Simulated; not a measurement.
Input

```
crystal:
  periodic: [false, false, false]
  atoms:
    - {symbol: C, position_ang: [-0.055473, -2.677675, -1.305312]}
    - {symbol: C, position_ang: [-0.506420, -2.518453, -2.440989]}
    - {symbol: Al, position_ang: [-0.170964, -0.349906, -1.885562]}
    - {symbol: F, position_ang: [0.452172, -0.071124, -0.379550]}
    - {symbol: H, position_ang: [0.345427, -2.803937, -0.297644]}
    - {symbol: H, position_ang: [-0.918354, -2.590804, -3.450835]}
    - {symbol: H, position_ang: [-0.645436, 0.414246, -3.155761]}
basis:
  gaussian:
    orbitals: def2-TZVPD
total_charge: 1
hamiltonian:
  xc: pbe0
output:
  forces: true
  orbitals: {seedname: orbitals}
```

Launched as:

```sh
dft run input.yaml --threads 1 --pin off --max-ram 2610MiB --events-out events.jsonl --progress --plain --runs-dir runs
```

Geometry: BLYP-D3(BJ)/def2-SVP.

Method: isolated molecule in a Gaussian basis; Kohn-Sham density functional theory, functional PBE0.

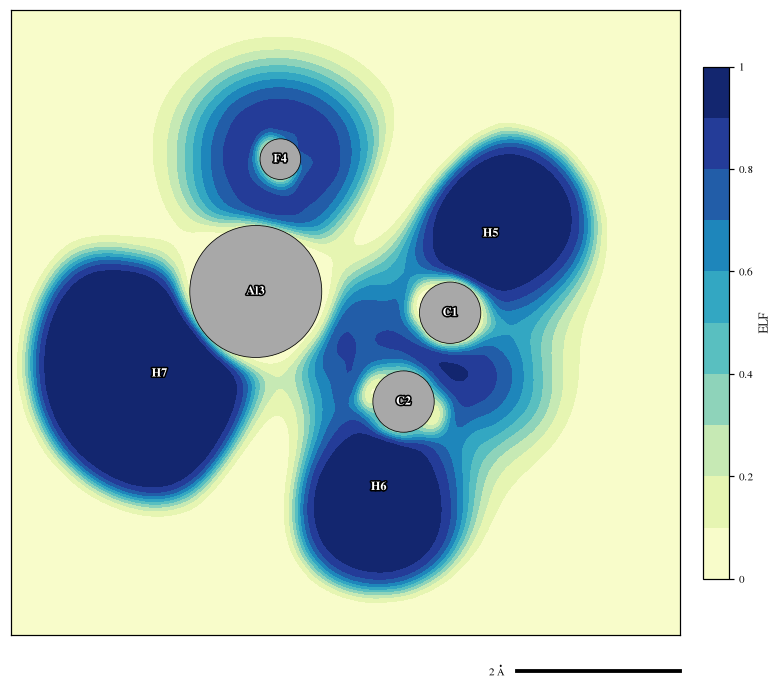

C$_{2}$H$_{3}$AlF (charge +1). Electron localisation function on the molecular plane. Grey discs cover the atomic cores.

> What do the fields say about this system?

- Atoms in the plane: C, Al, F and H.
- C–C (1.23 Å): the ELF peaks at about 0.85 between the atoms: a short, multiple covalent bond.
- Al–F (1.65 Å): the ELF peaks at about 0.85 in the valence shell of F, 0.6 Å from its nucleus, and is about 0.35 at the midpoint.
- C–Al (2.26 Å): the ELF peaks at about 0.80 in the valence shell of C, 0.8 Å from its nucleus, and is about 0.75 at the midpoint.
- C–H (1.09 Å): the ELF climbs to about 1 towards the hydrogen, as it does in any bond to H: an ordinary covalent bond to hydrogen.
- C–Al (2.40 Å): the ELF peaks at about 0.75 in the valence shell of C, 0.7 Å from its nucleus, and is about 0.70 at the midpoint.
- The ELF also peaks beside F4, away from the bonds: lone-pair regions.

Time and hardware: the run behind this (7 atoms in its input) took 17 s of wall time on one thread of AMD EPYC (Zen 3). The host was shared, so the time is rough. The program was a development build.
